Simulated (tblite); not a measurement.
## Run report: C₅H₈OSi, geometry relaxation (part 1 of 2)

System: C₅H₈OSi, SMILES C=C1CC=CO[SiH2]1.
Method: GFN2-xTB geometry optimisation, gas phase (tblite 0.8.0).

It belongs to a series of runs on one base structure; here: CH2 inserted into a C-C bond.

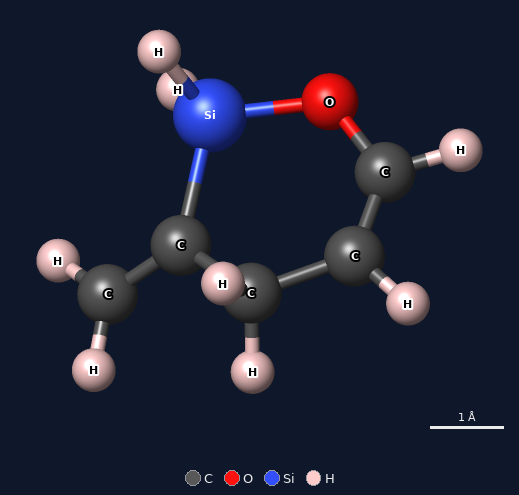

The starting structure (ball-and-stick view, seen at a tilt).

**Key numbers**

```json
{"quantity": "outcome", "value": "converged"}
{"quantity": "total energy", "value": "−559.8760 eV"}
{"quantity": "hardware", "value": "1 CPU thread, shared host"}
{"quantity": "peak memory", "value": "0.18 GiB"}
```

**The input**
```
{"job": {"kind": "relax", "xc": "GFN2-xTB", "basis": "xTB"}, "charge": 0, "multiplicity": 1}
C     -2.138800    -0.609000    -0.218400
C     -0.909700    -0.179700     0.068900
C      0.230400    -1.142200     0.408900
C      1.591200    -0.703200    -0.059300
C      1.970300     0.530100    -0.382800
O      1.202400     1.672200    -0.391400
Si    -0.395300     1.611400     0.057400
H     -2.392700    -1.658700    -0.209700
H     -2.945300     0.077600    -0.472400
H      0.250800    -1.304600     1.494500
H      0.009100    -2.115300    -0.056200
H      2.338500    -1.501300    -0.080100
H      2.977700     0.768800    -0.694000
H     -0.561000     2.184300     1.415900
H     -1.232100     2.377600    -0.903400
```

The first line tells a small driver script what to run in tblite; the rest is the geometry in Å.

Command:
```bash
OMP_NUM_THREADS=1 python <driver script> task.json out
```

**What the program printed**
```
step      E/eV     max force
  0    -559.76305    1.032
  1    -559.80425    0.671
  2    -559.82685    0.343
  3    -559.83723    0.398
  4    -559.84446    0.266
  5    -559.84954    0.221
  6    -559.85493    0.240
  7    -559.85963    0.267
  8    -559.86247    0.160
  9    -559.86407    0.112
 10    -559.86521    0.108
 11    -559.86639    0.128
 12    -559.86796    0.100
 13    -559.86895    0.098
 14    -559.86958    0.060
 15    -559.86991    0.058
 16    -559.87020    0.050
 17    -559.87051    0.076
 18    -559.87080    0.065
 19    -559.87102    0.038
 20    -559.87120    0.030
 21    -559.87139    0.042
 22    -559.87155    0.042
 23    -559.87167    0.028
 24    -559.87177    0.032
 25    -559.87188    0.038
 26    -559.87203    0.049
 27    -559.87217    0.037
 28    -559.87226    0.022
 29    -559.87233    0.022
 30    -559.87240    0.033
 31    -559.87248    0.037
 32    -559.87257    0.030
 33    -559.87268    0.027
 34    -559.87282    0.031
 35    -559.87305    0.047
 36    -559.87336    0.051
 37    -559.87363    0.036
 38    -559.87378    0.035
 39    -559.87388    0.031
 40    -559.87400    0.031
 41    -559.87417    0.034
 42    -559.87440    0.035
 43    -559.87462    0.040
 44    -559.87481    0.038
 45    -559.87498    0.036
 46    -559.87514    0.031
 47    -559.87530    0.026
 48    -559.87544    0.028
 49    -559.87554    0.022
 50    -559.87560    0.016
 51    -559.87565    0.016
 52    -559.87571    0.015
 53    -559.87575    0.019
 54    -559.87578    0.017
 55    -559.87582    0.015
 56    -559.87586    0.015
 57    -559.87590    0.019
 58    -559.87593    0.015
 59    -559.87596    0.014
 60    -559.87599    0.013
 61    -559.87601    0.009
```

**Trajectory as extended XYZ (Å, eV, eV/Å), 32 of the 62 frames kept, from step=0 to step=61**
```
15
Properties=species:S:1:pos:R:3:forces:R:3 step=0 energy=-559.76305
C    -2.1388   -0.6090   -0.2184    0.2700   0.2050   0.0460
C    -0.9097   -0.1797    0.0689    0.1330  -0.6170   0.0000
C     0.2304   -1.1422    0.4089   -0.6040   0.0650  -0.4710
C     1.5912   -0.7032   -0.0593    0.1830   0.1860   0.1070
C     1.9703    0.5301   -0.3828   -0.2950   0.2160   0.0200
O     1.2024    1.6722   -0.3914   -0.5350  -0.8400   0.2720
Si   -0.3953    1.6114    0.0574   -0.1000   0.9120  -0.0540
H    -2.3927   -1.6587   -0.2097   -0.0280  -0.0120  -0.0300
H    -2.9453    0.0776   -0.4724    0.3540  -0.2400   0.1530
H     0.2508   -1.3046    1.4945    0.0390   0.0760  -0.0600
H     0.0091   -2.1153   -0.0562    0.0530   0.0910   0.1600
H     2.3385   -1.5013   -0.0801   -0.2360   0.3960  -0.0530
H     2.9777    0.7688   -0.6940    0.0600  -0.1250  -0.0150
H    -0.5610    2.1843    1.4159    0.2060  -0.1010  -0.2440
H    -1.2321    2.3776   -0.9034    0.5010  -0.2090   0.1690
15
Properties=species:S:1:pos:R:3:forces:R:3 step=2 energy=-559.82685
C    -2.1325   -0.6089   -0.2172    0.3280  -0.0560   0.0720
C    -0.9017   -0.1890    0.0684   -0.2060   0.2490  -0.1150
C     0.2162   -1.1401    0.3962    0.1950   0.0300   0.0380
C     1.5915   -0.6959   -0.0545   -0.1970  -0.0110   0.0770
C     1.9632    0.5343   -0.3823   -0.0090  -0.0800   0.0150
O     1.1814    1.6452   -0.3819   -0.2350  -0.0870   0.0550
Si   -0.4014    1.6348    0.0573   -0.1730  -0.2300   0.1300
H    -2.3934   -1.6572   -0.2112   -0.0050  -0.0420  -0.0370
H    -2.9325    0.0702   -0.4665    0.1150  -0.0040   0.0870
H     0.2518   -1.3009    1.4888   -0.0150   0.0920  -0.1880
H     0.0104   -2.1147   -0.0515   -0.0150  -0.1020  -0.0040
H     2.3311   -1.4874   -0.0822   -0.0470   0.1580  -0.0280
H     2.9778    0.7642   -0.6939   -0.0960  -0.0440   0.0280
H    -0.5527    2.1816    1.4081    0.1470   0.0500   0.0220
H    -1.2136    2.3717   -0.8995    0.2120   0.0760  -0.1510
15
Properties=species:S:1:pos:R:3:forces:R:3 step=4 energy=-559.84446
C    -2.1226   -0.6135   -0.2154    0.0210  -0.0480  -0.0020
C    -0.9001   -0.1819    0.0649   -0.0580  -0.0690  -0.0070
C     0.2167   -1.1375    0.3912    0.0250  -0.0130   0.0020
C     1.5838   -0.6930   -0.0496   -0.0140  -0.0660  -0.0410
C     1.9581    0.5324   -0.3809   -0.0770   0.0040   0.0230
O     1.1621    1.6299   -0.3756    0.0410   0.1330  -0.0500
Si   -0.4126    1.6338    0.0636   -0.0900  -0.1880   0.0750
H    -2.3930   -1.6583   -0.2137    0.0590  -0.0810  -0.0310
H    -2.9205    0.0663   -0.4593    0.0010   0.0500   0.0560
H     0.2513   -1.2946    1.4785   -0.0330   0.0620   0.0060
H     0.0104   -2.1185   -0.0495   -0.0140   0.0070  -0.0100
H     2.3260   -1.4743   -0.0844    0.0640  -0.0320  -0.0060
H     2.9729    0.7603   -0.6925   -0.1200   0.0060   0.0310
H    -0.5418    2.1833    1.4069    0.0860   0.1000   0.1560
H    -1.1951    2.3736   -0.9063    0.1080   0.1360  -0.2020
15
Properties=species:S:1:pos:R:3:forces:R:3 step=6 energy=-559.85493
C    -2.1195   -0.6201   -0.2154   -0.0670  -0.0090  -0.0180
C    -0.9000   -0.1836    0.0633   -0.0490  -0.2340   0.0260
C     0.2173   -1.1374    0.3882   -0.0710  -0.0820  -0.0090
C     1.5794   -0.6948   -0.0501    0.0740  -0.0300  -0.0750
C     1.9491    0.5316   -0.3784   -0.0810   0.1070  -0.0030
O     1.1525    1.6293   -0.3748    0.0030   0.0510  -0.0130
Si   -0.4243    1.6243    0.0715    0.0420   0.2190  -0.0390
H    -2.3885   -1.6644   -0.2174    0.0490  -0.0880  -0.0400
H    -2.9131    0.0667   -0.4509   -0.0600   0.0190   0.0370
H     0.2487   -1.2868    1.4735   -0.0250   0.0200   0.1060
H     0.0094   -2.1202   -0.0489   -0.0140   0.0140  -0.0020
H     2.3275   -1.4691   -0.0861    0.0660  -0.0750  -0.0010
H     2.9622    0.7586   -0.6896   -0.0590   0.0360   0.0130
H    -0.5294    2.1908    1.4161    0.0430   0.0330   0.0490
H    -1.1757    2.3831   -0.9229    0.1490   0.0180  -0.0320
15
Properties=species:S:1:pos:R:3:forces:R:3 step=8 energy=-559.86247
C    -2.1216   -0.6279   -0.2165   -0.0360  -0.0050  -0.0020
C    -0.9021   -0.1929    0.0633   -0.0310   0.0420   0.0220
C     0.2163   -1.1421    0.3866   -0.0070  -0.0290   0.0290
C     1.5784   -0.6968   -0.0549   -0.0060  -0.0550  -0.0100
C     1.9371    0.5345   -0.3761    0.0230   0.0860  -0.0350
O     1.1438    1.6327   -0.3750   -0.0110  -0.0260   0.0130
Si   -0.4325    1.6255    0.0770    0.0600   0.1460  -0.0240
H    -2.3820   -1.6750   -0.2235   -0.0040  -0.0450  -0.0550
H    -2.9105    0.0679   -0.4412   -0.0920  -0.0480   0.0210
H     0.2450   -1.2789    1.4747    0.0000  -0.0260   0.0690
H     0.0074   -2.1226   -0.0488   -0.0130  -0.0630   0.0060
H     2.3326   -1.4686   -0.0879    0.0010  -0.0020  -0.0130
H     2.9494    0.7598   -0.6865    0.0010   0.0690  -0.0070
H    -0.5160    2.1993    1.4266    0.0010  -0.0220  -0.0620
H    -1.1497    2.3930   -0.9397    0.1130  -0.0220   0.0500
15
Properties=species:S:1:pos:R:3:forces:R:3 step=10 energy=-559.86521
C    -2.1241   -0.6307   -0.2169    0.0050  -0.0010   0.0100
C    -0.9048   -0.1935    0.0647   -0.0060   0.0930   0.0240
C     0.2153   -1.1452    0.3880    0.0010   0.0360   0.0180
C     1.5785   -0.6976   -0.0580   -0.0540  -0.0430   0.0320
C     1.9337    0.5366   -0.3765    0.0570   0.0020  -0.0250
O     1.1413    1.6338   -0.3748    0.0380  -0.0180  -0.0010
Si   -0.4320    1.6320    0.0778    0.0130  -0.0900   0.0260
H    -2.3799   -1.6808   -0.2287   -0.0020   0.0220  -0.0500
H    -2.9155    0.0655   -0.4369   -0.0670  -0.0820   0.0190
H     0.2437   -1.2779    1.4790    0.0100  -0.0300  -0.0150
H     0.0060   -2.1266   -0.0483   -0.0050  -0.0210   0.0370
H     2.3348   -1.4691   -0.0892   -0.0310   0.0390  -0.0220
H     2.9456    0.7646   -0.6860    0.0110   0.0580  -0.0120
H    -0.5118    2.2011    1.4271   -0.0110  -0.0020  -0.0300
H    -1.1353    2.3957   -0.9432    0.0440   0.0360  -0.0100
15
Properties=species:S:1:pos:R:3:forces:R:3 step=12 energy=-559.86796
C    -2.1257   -0.6324   -0.2164   -0.0060   0.0080   0.0040
C    -0.9084   -0.1892    0.0681   -0.0010  -0.0710   0.0240
C     0.2130   -1.1455    0.3903   -0.0150   0.0370  -0.0140
C     1.5759   -0.6979   -0.0592   -0.0120  -0.0030   0.0240
C     1.9341    0.5361   -0.3780    0.0260   0.0020  -0.0020
O     1.1418    1.6327   -0.3744    0.0420  -0.0050  -0.0030
Si   -0.4295    1.6334    0.0796   -0.0060  -0.0990  -0.0080
H    -2.3781   -1.6842   -0.2377    0.0310   0.0440  -0.0260
H    -2.9260    0.0560   -0.4314   -0.0290  -0.0610   0.0150
H     0.2435   -1.2797    1.4821    0.0080  -0.0070  -0.0500
H     0.0043   -2.1311   -0.0442   -0.0060   0.0740   0.0530
H     2.3341   -1.4670   -0.0923   -0.0350   0.0090  -0.0170
H     2.9441    0.7739   -0.6870    0.0120  -0.0070  -0.0100
H    -0.5092    2.2024    1.4246   -0.0150   0.0260   0.0380
H    -1.1183    2.4006   -0.9460    0.0060   0.0510  -0.0300
15
Properties=species:S:1:pos:R:3:forces:R:3 step=14 energy=-559.86958
C    -2.1273   -0.6340   -0.2158   -0.0140  -0.0060  -0.0010
C    -0.9114   -0.1897    0.0718   -0.0090  -0.0560   0.0050
C     0.2110   -1.1442    0.3913    0.0070   0.0170  -0.0110
C     1.5735   -0.6975   -0.0593    0.0270   0.0250  -0.0020
C     1.9348    0.5356   -0.3789    0.0030   0.0210   0.0110
O     1.1431    1.6318   -0.3740   -0.0050   0.0010   0.0100
Si   -0.4285    1.6301    0.0806   -0.0090   0.0160  -0.0190
H    -2.3746   -1.6855   -0.2463    0.0290  -0.0120  -0.0080
H    -2.9353    0.0459   -0.4259   -0.0140  -0.0110   0.0070
H     0.2435   -1.2808    1.4818    0.0090   0.0130  -0.0130
H     0.0023   -2.1309   -0.0384   -0.0120   0.0530   0.0150
H     2.3319   -1.4650   -0.0956   -0.0250  -0.0280  -0.0080
H     2.9431    0.7800   -0.6881    0.0220  -0.0550  -0.0080
H    -0.5072    2.2051    1.4251   -0.0170   0.0080   0.0130
H    -1.1033    2.4073   -0.9503    0.0060   0.0140   0.0090
15
Properties=species:S:1:pos:R:3:forces:R:3 step=16 energy=-559.87020
C    -2.1286   -0.6352   -0.2157    0.0000  -0.0190  -0.0010
C    -0.9128   -0.1917    0.0732   -0.0100   0.0480  -0.0100
C     0.2112   -1.1424    0.3912    0.0110   0.0140   0.0060
C     1.5739   -0.6963   -0.0592    0.0070   0.0050  -0.0060
C     1.9357    0.5365   -0.3786    0.0070   0.0080   0.0070
O     1.1435    1.6318   -0.3733   -0.0120   0.0070   0.0120
Si   -0.4289    1.6290    0.0802   -0.0090   0.0280   0.0110
H    -2.3718   -1.6866   -0.2494    0.0110  -0.0420  -0.0040
H    -2.9391    0.0420   -0.4239   -0.0050   0.0010   0.0050
H     0.2442   -1.2804    1.4809    0.0120   0.0210   0.0160
H     0.0010   -2.1278   -0.0359   -0.0060  -0.0040  -0.0190
H     2.3296   -1.4661   -0.0972   -0.0130  -0.0240  -0.0070
H     2.9443    0.7784   -0.6890    0.0190  -0.0410  -0.0060
H    -0.5079    2.2063    1.4258   -0.0150  -0.0080  -0.0170
H    -1.0988    2.4104   -0.9512    0.0040   0.0040   0.0120
15
Properties=species:S:1:pos:R:3:forces:R:3 step=18 energy=-559.87080
C    -2.1298   -0.6375   -0.2156    0.0140  -0.0150  -0.0020
C    -0.9150   -0.1910    0.0739   -0.0030   0.0640  -0.0110
C     0.2118   -1.1392    0.3914   -0.0140   0.0070   0.0110
C     1.5749   -0.6946   -0.0595   -0.0260  -0.0230  -0.0050
C     1.9375    0.5382   -0.3777    0.0060  -0.0210  -0.0010
O     1.1435    1.6322   -0.3716    0.0140   0.0030   0.0110
Si   -0.4298    1.6300    0.0804    0.0050   0.0060   0.0170
H    -2.3679   -1.6906   -0.2529    0.0060  -0.0200   0.0020
H    -2.9433    0.0377   -0.4215    0.0120  -0.0140   0.0050
H     0.2459   -1.2782    1.4810    0.0080   0.0300   0.0170
H    -0.0007   -2.1243   -0.0345    0.0060  -0.0180  -0.0260
H     2.3260   -1.4691   -0.0994   -0.0010  -0.0010  -0.0070
H     2.9473    0.7734   -0.6905   -0.0020  -0.0030  -0.0020
H    -0.5102    2.2069    1.4255   -0.0150  -0.0040  -0.0070
H    -1.0943    2.4141   -0.9510   -0.0080   0.0110  -0.0020
15
Properties=species:S:1:pos:R:3:forces:R:3 step=20 energy=-559.87120
C    -2.1299   -0.6400   -0.2156    0.0130   0.0010  -0.0030
C    -0.9168   -0.1879    0.0739    0.0080  -0.0140  -0.0020
C     0.2109   -1.1367    0.3920   -0.0190  -0.0050  -0.0010
C     1.5742   -0.6946   -0.0601   -0.0200  -0.0190  -0.0070
C     1.9386    0.5379   -0.3772   -0.0080  -0.0240  -0.0040
O     1.1443    1.6323   -0.3695    0.0260  -0.0070   0.0140
Si   -0.4298    1.6319    0.0812    0.0180   0.0050  -0.0100
H    -2.3645   -1.6947   -0.2554    0.0160   0.0120   0.0100
H    -2.9458    0.0333   -0.4192    0.0110  -0.0220  -0.0010
H     0.2475   -1.2746    1.4821   -0.0060   0.0270  -0.0010
H    -0.0017   -2.1225   -0.0348    0.0040   0.0080  -0.0030
H     2.3232   -1.4713   -0.1016   -0.0020   0.0060  -0.0070
H     2.9490    0.7699   -0.6916   -0.0180   0.0120   0.0030
H    -0.5127    2.2073    1.4251   -0.0130   0.0070   0.0180
H    -1.0910    2.4176   -0.9510   -0.0110   0.0120  -0.0040
15
Properties=species:S:1:pos:R:3:forces:R:3 step=22 energy=-559.87155
C    -2.1288   -0.6420   -0.2160    0.0060   0.0120  -0.0020
C    -0.9176   -0.1856    0.0736    0.0150  -0.0390   0.0010
C     0.2091   -1.1351    0.3925    0.0070  -0.0080  -0.0090
C     1.5721   -0.6961   -0.0614    0.0090   0.0000  -0.0110
C     1.9389    0.5359   -0.3771   -0.0120  -0.0020  -0.0050
O     1.1466    1.6320   -0.3666    0.0070  -0.0060   0.0170
Si   -0.4286    1.6339    0.0814    0.0090   0.0070  -0.0140
H    -2.3604   -1.6974   -0.2566    0.0210   0.0150   0.0140
H    -2.9469    0.0284   -0.4176   -0.0060  -0.0080  -0.0120
H     0.2482   -1.2695    1.4831   -0.0180   0.0120  -0.0100
H    -0.0023   -2.1208   -0.0356   -0.0110   0.0100   0.0210
H     2.3209   -1.4727   -0.1039   -0.0040  -0.0050  -0.0080
H     2.9490    0.7679   -0.6923   -0.0150   0.0060   0.0020
H    -0.5157    2.2081    1.4259   -0.0070   0.0060   0.0100
H    -1.0891    2.4212   -0.9512    0.0000   0.0020   0.0050
15
Properties=species:S:1:pos:R:3:forces:R:3 step=24 energy=-559.87177
C    -2.1278   -0.6427   -0.2163    0.0020   0.0080  -0.0010
C    -0.9171   -0.1854    0.0732    0.0080   0.0110  -0.0090
C     0.2086   -1.1345    0.3924    0.0150  -0.0010  -0.0040
C     1.5711   -0.6973   -0.0628    0.0140   0.0020  -0.0070
C     1.9386    0.5345   -0.3774   -0.0010   0.0100  -0.0030
O     1.1486    1.6318   -0.3637   -0.0120   0.0060   0.0150
Si   -0.4275    1.6350    0.0810   -0.0110  -0.0040   0.0090
H    -2.3565   -1.6984   -0.2563    0.0140   0.0010   0.0130
H    -2.9479    0.0248   -0.4174   -0.0080   0.0040  -0.0150
H     0.2476   -1.2653    1.4831   -0.0140  -0.0010  -0.0020
H    -0.0033   -2.1195   -0.0349   -0.0160  -0.0160   0.0220
H     2.3192   -1.4741   -0.1060    0.0020  -0.0140  -0.0110
H     2.9481    0.7668   -0.6927    0.0010   0.0020  -0.0030
H    -0.5181    2.2088    1.4269   -0.0010  -0.0030  -0.0120
H    -1.0882    2.4236   -0.9511    0.0070  -0.0050   0.0080
15
Properties=species:S:1:pos:R:3:forces:R:3 step=26 energy=-559.87203
C    -2.1263   -0.6428   -0.2168   -0.0030  -0.0050  -0.0010
C    -0.9158   -0.1848    0.0720   -0.0080   0.0440  -0.0190
C     0.2091   -1.1338    0.3918   -0.0040   0.0070   0.0060
C     1.5712   -0.6986   -0.0650   -0.0010  -0.0050   0.0020
C     1.9382    0.5337   -0.3780    0.0120   0.0070   0.0060
O     1.1499    1.6319   -0.3588   -0.0100   0.0120   0.0070
Si   -0.4271    1.6361    0.0811   -0.0180  -0.0120   0.0220
H    -2.3505   -1.6992   -0.2547    0.0000  -0.0090   0.0080
H    -2.9497    0.0208   -0.4185    0.0070   0.0080  -0.0110
H     0.2456   -1.2606    1.4828    0.0020  -0.0070   0.0080
H    -0.0060   -2.1192   -0.0318   -0.0070  -0.0290   0.0140
H     2.3174   -1.4770   -0.1096    0.0100  -0.0090  -0.0180
H     2.9472    0.7659   -0.6934    0.0140   0.0060  -0.0110
H    -0.5211    2.2095    1.4272    0.0010  -0.0040  -0.0140
H    -1.0864    2.4262   -0.9503    0.0050  -0.0040   0.0010
15
Properties=species:S:1:pos:R:3:forces:R:3 step=28 energy=-559.87226
C    -2.1250   -0.6430   -0.2174   -0.0080  -0.0090  -0.0040
C    -0.9151   -0.1826    0.0698   -0.0120   0.0030  -0.0100
C     0.2089   -1.1329    0.3915   -0.0150   0.0030   0.0070
C     1.5714   -0.7000   -0.0673   -0.0090  -0.0020   0.0040
C     1.9382    0.5332   -0.3781    0.0110  -0.0020   0.0130
O     1.1507    1.6322   -0.3533    0.0050  -0.0010   0.0030
Si   -0.4275    1.6370    0.0823   -0.0010  -0.0020   0.0030
H    -2.3445   -1.7005   -0.2528   -0.0100  -0.0070   0.0030
H    -2.9510    0.0171   -0.4203    0.0140   0.0080  -0.0090
H     0.2437   -1.2562    1.4830    0.0130  -0.0030   0.0070
H    -0.0091   -2.1204   -0.0275    0.0040  -0.0050   0.0120
H     2.3161   -1.4801   -0.1144    0.0030   0.0070  -0.0210
H     2.9470    0.7655   -0.6949    0.0080   0.0070  -0.0100
H    -0.5239    2.2101    1.4269   -0.0010   0.0030   0.0080
H    -1.0840    2.4284   -0.9494    0.0000   0.0000  -0.0060
15
Properties=species:S:1:pos:R:3:forces:R:3 step=30 energy=-559.87240
C    -2.1250   -0.6436   -0.2180   -0.0040  -0.0030  -0.0060
C    -0.9156   -0.1814    0.0680    0.0000  -0.0320   0.0080
C     0.2080   -1.1324    0.3918    0.0030  -0.0030   0.0030
C     1.5710   -0.7007   -0.0681   -0.0010   0.0060  -0.0020
C     1.9389    0.5330   -0.3772   -0.0010  -0.0020   0.0070
O     1.1512    1.6323   -0.3505    0.0100  -0.0080   0.0070
Si   -0.4278    1.6374    0.0831    0.0110   0.0070  -0.0110
H    -2.3426   -1.7017   -0.2516   -0.0150  -0.0020   0.0000
H    -2.9507    0.0161   -0.4219    0.0030   0.0050  -0.0110
H     0.2437   -1.2544    1.4836    0.0090   0.0060   0.0020
H    -0.0103   -2.1215   -0.0245    0.0050   0.0130   0.0110
H     2.3157   -1.4810   -0.1182   -0.0100   0.0110  -0.0170
H     2.9473    0.7660   -0.6963   -0.0070   0.0000  -0.0010
H    -0.5252    2.2105    1.4273   -0.0020   0.0040   0.0130
H    -1.0828    2.4294   -0.9494    0.0000   0.0000  -0.0050
```

The GFN2-xTB geometry optimisation behind this (15 atoms in its input) took 0.34 s of wall time on one thread of Arm Neoverse V1. The machine was shared, so the time is rough.
